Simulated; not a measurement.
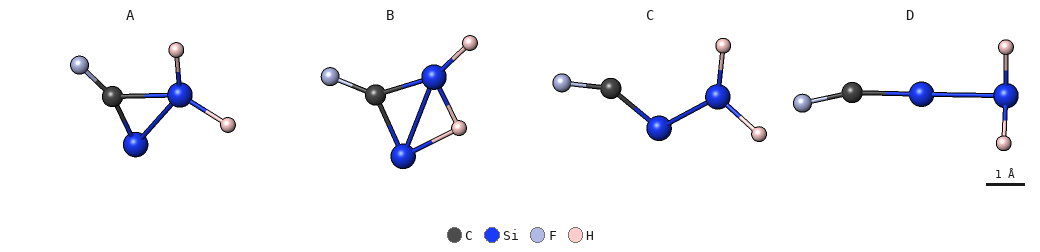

4 geometries from one relaxation of CH$_{2}$FSi$_{2}$ (charge +1), in shuffled order. Style: ball-and-stick. Shown at a tilt.

It is one of the separated reactants of a reaction.

Theory: RKS PBE-D4/def2-SVP. (force threshold 0.03 eV/Å; at most 250 steps)

### Put them in the order of the run, from the start to the converged end.

D, C, A, B. They are steps 0, 7, 15, 32, at +3.664 eV, +1.291 eV, +0.253 eV relative to the last. After 30 accepted moves (32 points after the start) the energy has fallen by 3.664 eV. The largest force component goes from 3.3 to 0.0036 eV/Å. The line search rejected the trial steps at points 20, 27 of the run. The largest move after the best rigid fit is that of a Si atom, 1.65 Å. Largest moves by element: Si 1.65 Å, F 1.47 Å, H 1.28 Å, C 1.23 Å. Near-neighbour distances that change, for instance: C–Si 4.175 → 1.752 Å, H–Si 3.091 → 1.836 Å, Si–Si 2.452 → 2.578 Å, H–Si 1.475 → 1.575 Å. New bonds form, among them: C–Si (4.18 → 1.75 Å). Bond angles that change, for instance: C–Si–Si 152.7° → 42.8°, Si–Si–H 100.9° → 157.9°, Si–Si–H 100.9° → 44.9°. The run took 34 s on 2 threads of Arm Neoverse V2 (shared host).
